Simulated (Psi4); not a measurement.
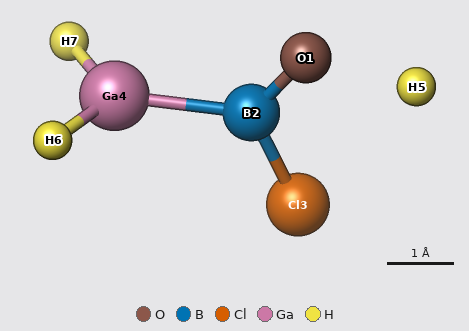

*The input geometry (ball-and-stick view, seen at a tilt; atoms are numbered from 1 in the order of the input). Sticks mark near contacts.*

Bond lengths as drawn: B–Cl 1.79 Å, B–Ga 2.09 Å, B–O 1.34 Å and Ga–H 1.57 Å.

Single-point calculation, with input and output: GaBH₃ClO (part 1 of 2)

System: GaBH₃ClO.
Method: MP2/def2-TZVP, UHF (Psi4 1.11).

The input (job.in):
```
memory 1.6 GB

molecule mol {
  0 1
  O     -0.841180    -0.456946     0.944060
  B     -0.027580     0.107254     0.034860
  Cl     0.903320    -0.964046    -1.053540
  Ga     0.206720     2.178354    -0.173840
  H     -0.850900    -2.194300     0.905900
  H     -0.686980     3.004654    -1.169140
  H      1.322320     2.958054     0.613460
  symmetry c1
}

set reference uhf
set guess_mix true
set num_frozen_docc 16

set reference uhf
set stability_analysis follow
set max_attempts 5
energy("scf/def2-TZVP")
set stability_analysis none
set guess read
set guess_mix false

energy("mp2/def2-TZVP")
print_variables()
```

Run on 1 thread of Intel Xeon (Granite Rapids), 64 GiB of memory available, shared host.

Launched with:
```bash
psi4 -i job.in -o job.out -n 1
```

The program's output:
```
Psi4 1.11 release

   => Loading Basis Set <=

    Name: DEF2-TZVP
    Role: ORBITAL
    Keyword: BASIS

         ---------------------------------------------------------
                                   SCF
                              UHF Reference
                        1 Threads,   1525 MiB Core
         ---------------------------------------------------------

  ==> Geometry <==

    Molecular point group: c1
    Full point group: C1

    Geometry (in Angstrom), charge = 0, multiplicity = 1:

       Center              X                  Y                   Z               Mass
    ------------   -----------------  -----------------  -----------------  -----------------
         O           -1.079085975307    -1.308953053104     1.190368843368    15.994914619570
         B           -0.265485975307    -0.744753053104     0.281168843368    11.009305360000
         CL           0.665414024693    -1.816053053104    -0.807231156632    34.968852682000
         GA          -0.031185975307     1.326346946896     0.072468843368    68.925573500000
         H           -1.088805975307    -3.046307053104     1.152208843368     1.007825032230
         H           -0.924885975307     2.152646946896    -0.922831156632     1.007825032230
         H            1.084414024693     2.106046946896     0.859768843368     1.007825032230

  Running in c1 symmetry.

  Rotational constants: A =      0.20298  B =      0.05676  C =      0.04522 [cm^-1]
  Rotational constants: A =   6085.33511  B =   1701.65446  C =   1355.74691 [MHz]
  Nuclear repulsion =  272.627956064776924

  Charge       = 0
  Multiplicity = 1
  Electrons    = 64
  Nalpha       = 32
  Nbeta        = 32

  ==> Algorithm <==

  SCF Algorithm Type is DF.
  DIIS enabled.
  MOM disabled.
  Fractional occupation disabled.
  Guess Type is SAD.
  Energy threshold   = 1.00e-06
  Density threshold  = 1.00e-06
  Integral threshold = 1.00e-12

  ==> Primary Basis <==

  Basis Set: DEF2-TZVP
    Blend: DEF2-TZVP
    Number of shells: 63
    Number of basis functions: 165
    Number of Cartesian functions: 187
    Spherical Harmonics?: true
    Max angular momentum: 3

   => Loading Basis Set <=

    Name: (DEF2-TZVP AUX)
    Role: JKFIT
    Keyword: DF_BASIS_SCF

  ==> Integral Setup <==

  DFHelper Memory: AOs need 0.125 GiB; user supplied 1.118 GiB.
  SCF_SUBTYPE=INCORE selected. In-core MEM_DF algorithm will be used.
  Using in-core AOs.

  ==> MemDFJK: Density-Fitted J/K Matrices <==

    J tasked:                   Yes
    K tasked:                   Yes
    wK tasked:                   No
    Memory [MiB]:              1144
    Algorithm:                 Core
    Schwarz Cutoff:           1E-12
    Mask sparsity (%):       5.3260
    Fitting Condition:        1E-10

   => Auxiliary Basis Set <=

  Basis Set: (DEF2-TZVP AUX)
    Blend: DEF2-UNIVERSAL-JKFIT
    Number of shells: 166
    Number of basis functions: 600
    Number of Cartesian functions: 768
    Spherical Harmonics?: true
    Max angular momentum: 5

  Minimum eigenvalue in the overlap matrix is 5.8626618669E-04.
  Reciprocal condition number of the overlap matrix is 1.0162385328E-04.
    Using symmetric orthogonalization.

  ==> Pre-Iterations <==

  SCF Guess: Superposition of Atomic Densities via on-the-fly atomic UHF (no occupation information).

   -------------------------
    Irrep   Nso     Nmo
   -------------------------
     A        165     165
   -------------------------
    Total     165     165
   -------------------------

  ==> Iterations <==

                           Total Energy        Delta E     RMS |[F,P]|

   @DF-UHF iter SAD: -2479.07209812268184   -2.47907e+03   0.00000e+00
  Mixing beta HOMO/LUMO orbitals (32,33)
   @DF-UHF iter   1: -2482.13347442356917   -3.06138e+00   1.84828e-02 DIIS/ADIIS
   @DF-UHF iter   2: -2476.39470312305684    5.73877e+00   3.57688e-02 DIIS/ADIIS
   @DF-UHF iter   3: -2466.69392494469139    9.70078e+00   4.18685e-02 DIIS/ADIIS
   @DF-UHF iter   4: -2483.10987844188367   -1.64160e+01   1.18462e-02 DIIS/ADIIS
   @DF-UHF iter   5: -2483.77264274832942   -6.62764e-01   4.48982e-03 DIIS/ADIIS
   @DF-UHF iter   6: -2483.96294706154276   -1.90304e-01   1.53379e-03 DIIS/ADIIS
   @DF-UHF iter   7: -2483.99215062533131   -2.92036e-02   4.99864e-04 DIIS/ADIIS
   @DF-UHF iter   8: -2483.99627925912955   -4.12863e-03   1.28115e-04 DIIS/ADIIS
   @DF-UHF iter   9: -2483.99697015565971   -6.90897e-04   6.52000e-05 DIIS
   @DF-UHF iter  10: -2483.99719580921646   -2.25654e-04   2.18226e-05 DIIS
   @DF-UHF iter  11: -2483.99722209899846   -2.62898e-05   1.10005e-05 DIIS
   @DF-UHF iter  12: -2483.99723318128827   -1.10823e-05   1.00364e-05 DIIS
   @DF-UHF iter  13: -2483.99723460073164   -1.41944e-06   1.03817e-05 DIIS
   @DF-UHF iter  14: -2483.99722176870273    1.28320e-05   4.75452e-06 DIIS
   @DF-UHF iter  15: -2483.99722195405184   -1.85349e-07   2.50218e-06 DIIS
   @DF-UHF iter  16: -2483.99722252662741   -5.72576e-07   1.57940e-06 DIIS
   @DF-UHF iter  17: -2483.99722284295922   -3.16332e-07   1.06143e-06 DIIS
   @DF-UHF iter  18: -2483.99722301301108   -1.70052e-07   6.51757e-07 DIIS
  Energy and wave function converged.

    Negative totally symmetric eigenvalue detected: -0.158607
    Wavefunction unstable!
    Lowest UHF->UHF stability eigenvalues:
       A -0.158607

    Rotating orbitals by 0.5 * pi / 2 radians along unstable eigenvector.
    Running SCF again with the rotated orbitals.
   @DF-UHF iter  19: -2483.74532362567561   -2.48375e+03   2.41812e-03 DIIS/ADIIS
   @DF-UHF iter  20: -2483.99909370623118   -2.53770e-01   9.74812e-04 DIIS/ADIIS
   @DF-UHF iter  21: -2484.03222252739670   -3.31288e-02   4.82976e-04 DIIS/ADIIS
   @DF-UHF iter  22: -2484.03833542711072   -6.11290e-03   1.64500e-04 DIIS/ADIIS
   @DF-UHF iter  23: -2484.03983613280479   -1.50071e-03   7.67903e-05 DIIS
   @DF-UHF iter  24: -2484.04017624557537   -3.40113e-04   3.66120e-05 DIIS
   @DF-UHF iter  25: -2484.04025119002654   -7.49445e-05   1.59215e-05 DIIS
   @DF-UHF iter  26: -2484.04026491391596   -1.37239e-05   9.81517e-06 DIIS
   @DF-UHF iter  27: -2484.04027260515204   -7.69124e-06   5.80633e-06 DIIS
   @DF-UHF iter  28: -2484.04027533813951   -2.73299e-06   3.66937e-06 DIIS
   @DF-UHF iter  29: -2484.04027673256996   -1.39443e-06   1.90817e-06 DIIS
   @DF-UHF iter  30: -2484.04027715195707   -4.19387e-07   9.35174e-07 DIIS
    Wavefunction stable under totally symmetric rotations.
    Lowest totally symmetric eigenvalue: 0.064595
    Lowest UHF->UHF stability eigenvalues:
       A 0.064595

    Stability analysis over.

  ==> Post-Iterations <==

   @Spin Contamination Metric:   7.870440421E-01
   @S^2 Expected:                0.000000000E+00
   @S^2 Observed:                7.870440421E-01
   @S   Expected:                0.000000000E+00
   @S   Observed:                0.000000000E+00

    Orbital Energies [Eh]
    ---------------------

    Alpha Occupied:

       1A   -378.825484     2A   -104.839014     3A    -48.179404
       4A    -42.508662     5A    -42.505162     6A    -42.504967
       7A    -20.618167     8A    -10.568674     9A     -8.034592
      10A     -8.034558    11A     -8.034001    12A     -7.687492
      13A     -6.405850    14A     -4.502697    15A     -4.495442
      16A     -4.494791    17A     -1.288005    18A     -1.214440
      19A     -1.209810    20A     -1.209780    21A     -1.202956
      22A     -1.202337    23A     -1.107637    24A     -0.698010
      25A     -0.614649    26A     -0.579994    27A     -0.561739
      28A     -0.526919    29A     -0.476367    30A     -0.454287
      31A     -0.433375    32A     -0.407325

    Alpha Virtual:

      33A      0.016879    34A      0.065622    35A      0.094107
      36A      0.140571    37A      0.152834    38A      0.167937
      39A      0.215613    40A      0.220321    41A      0.226083
      42A      0.240843    43A      0.267354    44A      0.281949
      45A      0.319261    46A      0.325119    47A      0.353157
      48A      0.365487    49A      0.387934    50A      0.418946
      51A      0.435885    52A      0.443849    53A      0.455466
      54A      0.504105    55A      0.505678    56A      0.537365
      57A      0.552767    58A      0.579488    59A      0.603717
      60A      0.608964    61A      0.646190    62A      0.653368
      63A      0.686550    64A      0.716904    65A      0.742753
      66A      0.767718    67A      0.824253    68A      0.849780
      69A      0.888383    70A      0.902088    71A      0.959639
      72A      0.965111    73A      0.997926    74A      1.045890
      75A      1.065009    76A      1.092939    77A      1.114976
      78A      1.129206    79A      1.154785    80A      1.165362
      81A      1.191023    82A      1.221462    83A      1.232287
      84A      1.239741    85A      1.314830    86A      1.322906
      87A      1.356363    88A      1.399233    89A      1.496073
      90A      1.617204    91A      1.625275    92A      1.745314
      93A      1.755720    94A      1.859683    95A      1.877018
      96A      1.960424    97A      1.968837    98A      2.029890
      99A      2.032856   100A      2.066065   101A      2.072534
     102A      2.102602   103A      2.105329   104A      2.122051
     105A      2.136219   106A      2.176196   107A      2.181735
     108A      2.196688   109A      2.215567   110A      2.243973
     111A      2.341214   112A      2.352693   113A      2.387168
     114A      2.401167   115A      2.410963   116A      2.491417
     117A      2.550384   118A      2.550921   119A      2.569110
     120A      2.589753   121A      2.591969   122A      2.601034
     123A      2.611122   124A      2.644639   125A      2.679295
     126A      2.697163   127A      2.707910   128A      2.741726
     129A      2.768737   130A      2.784023   131A      2.805495
     132A      2.840989   133A      2.942929   134A      3.036014
     135A      3.102697   136A      3.156313   137A      3.193120
     138A      3.329000   139A      3.364372   140A      3.418695
     141A      3.509539   142A      3.645188   143A      3.860980
     144A      4.027369   145A      4.094105   146A      4.543290
     147A      5.560153   148A      5.563987   149A      5.741494
     150A      5.752990   151A      5.859005   152A      5.990787
     153A      6.157836   154A      6.193892   155A      6.833161
     156A      6.989434   157A      7.182227   158A      7.283402
     159A      7.345499   160A     11.517874   161A     11.598377
     162A     12.029448   163A     15.352111   164A     25.861217
     165A     44.967752

    Beta Occupied:

       1A   -378.825743     2A   -104.839723     3A    -48.179529
       4A    -42.508666     5A    -42.505281     6A    -42.505171
       7A    -20.652613     8A    -10.569362     9A     -8.037292
      10A     -8.034796    11A     -8.034508    12A     -7.684860
      13A     -6.406414    14A     -4.502759    15A     -4.495980
      16A     -4.495300    17A     -1.411790    18A     -1.214652
      19A     -1.210227    20A     -1.209743    21A     -1.203044
      22A     -1.202851    23A     -1.115194    24A     -0.728145
      25A     -0.690111    26A     -0.628157    27A     -0.600380
      28A     -0.566620    29A     -0.484949    30A     -0.482948
      31A     -0.435951    32A     -0.394624

    Beta Virtual:

      33A      0.029496    34A      0.082125    35A      0.090205
      36A      0.139051    37A      0.154415    38A      0.167408
      39A      0.208856    40A      0.222118    41A      0.229068
      42A      0.241473    43A      0.267755    44A      0.279682
      45A      0.318352    46A      0.324390    47A      0.361637
      48A      0.383795    49A      0.390280    50A      0.435421
      51A      0.441255    52A      0.442241    53A      0.480158
      54A      0.497403    55A      0.504623    56A      0.541513
      57A      0.551298    58A      0.579974    59A      0.601106
      60A      0.607730    61A      0.639454    62A      0.653128
      63A      0.683006    64A      0.712612    65A      0.737639
      66A      0.767058    67A      0.821985    68A      0.822503
      69A      0.886215    70A      0.903960    71A      0.955731
      72A      0.964926    73A      0.979818    74A      1.041102
      75A      1.061056    76A      1.088879    77A      1.115692
      78A      1.129146    79A      1.156204    80A      1.163397
      81A      1.188259    82A      1.213482    83A      1.231663
      84A      1.239184    85A      1.316144    86A      1.321287
      87A      1.357193    88A      1.396124    89A      1.490003
      90A      1.629316    91A      1.691053    92A      1.758543
      93A      1.832495    94A      1.859254    95A      1.864827
      96A      1.955955    97A      1.965512    98A      2.028415
      99A      2.029562   100A      2.064201   101A      2.066680
     102A      2.097711   103A      2.105852   104A      2.121702
     105A      2.135301   106A      2.168370   107A      2.176388
     108A      2.192813   109A      2.218244   110A      2.244542
     111A      2.347061   112A      2.362826   113A      2.384452
     114A      2.400987   115A      2.413766   116A      2.489286
     117A      2.544009   118A      2.549394   119A      2.567666
     120A      2.591327   121A      2.592179   122A      2.599432
     123A      2.613449   124A      2.644775   125A      2.673947
     126A      2.692083   127A      2.708953   128A      2.739879
     129A      2.763333   130A      2.775088   131A      2.803108
     132A      2.845762   133A      2.945892   134A      3.032806
     135A      3.094581   136A      3.155357   137A      3.191766
     138A      3.312791   139A      3.338961   140A      3.384754
     141A      3.469860   142A      3.636663   143A      3.859191
     144A      4.026871   145A      4.071712   146A      4.541916
     147A      5.515523   148A      5.519296   149A      5.717878
     150A      5.721458   151A      5.837772   152A      5.979947
     153A      6.121092   154A      6.161497   155A      6.751886
     156A      6.911721   157A      7.165642   158A      7.214916
     159A      7.316947   160A     11.517716   161A     11.598439
     162A     12.026856   163A     15.353548   164A     25.860395
     165A     44.949924

    Final Occupation by Irrep:
              A
    DOCC [    32 ]
    SOCC [     0 ]
    NA   [    32 ]
    NB   [    32 ]

  @DF-UHF Final Energy: -2484.04027715195707

   => Energetics <=

    Nuclear Repulsion Energy =            272.6279560647769244
    One-Electron Energy =               -4002.0527917683693886
    Two-Electron Energy =                1245.3845585516360188
    Total Energy =                      -2484.0402771519566159

  UHF NO Occupations:
  HONO-2 :   30  A 1.9982851
  HONO-1 :   31  A 1.9949987
  HONO-0 :   32  A 1.4800244
  LUNO+0 :   33  A 0.5199756
  LUNO+1 :   34  A 0.0050013
  LUNO+2 :   35  A 0.0017149
  LUNO+3 :   36  A 0.0013647

Computation Completed

Properties will be evaluated at   0.000000,   0.000000,   0.000000 [a0]

Properties computed using the SCF density matrix

 Multipole Moments:

 ------------------------------------------------------------------------------------
     Multipole            Electronic (a.u.)      Nuclear  (a.u.)        Total (a.u.)
 ------------------------------------------------------------------------------------

 L = 1.  Multiply by 2.5417464519 to convert [e a0] to [Debye]
 Dipole X            :          1.0172372           -1.0282424           -0.0110051
 Dipole Y            :          5.3663252           -5.1762422            0.1900831
 Dipole Z            :         -1.0055763            1.0233736            0.0177973
 Magnitude           :                                                    0.1912313

 ------------------------------------------------------------------------------------

	total time  =         12 seconds =       0.20 minutes

    SCF Algorithm Type (re)set to DF.

   => Loading Basis Set <=

    Name: DEF2-TZVP
    Role: ORBITAL
    Keyword: BASIS

         ---------------------------------------------------------
                                   SCF
                              UHF Reference
                        1 Threads,   1525 MiB Core
         ---------------------------------------------------------

  ==> Geometry <==

    Molecular point group: c1
    Full point group: C1

    Geometry (in Angstrom), charge = 0, multiplicity = 1:
```

The Psi4 run behind this (7 atoms in its input) took 16 s on one thread of Intel Xeon 6975P-C (Granite Rapids). The machine was shared, so the time is rough.
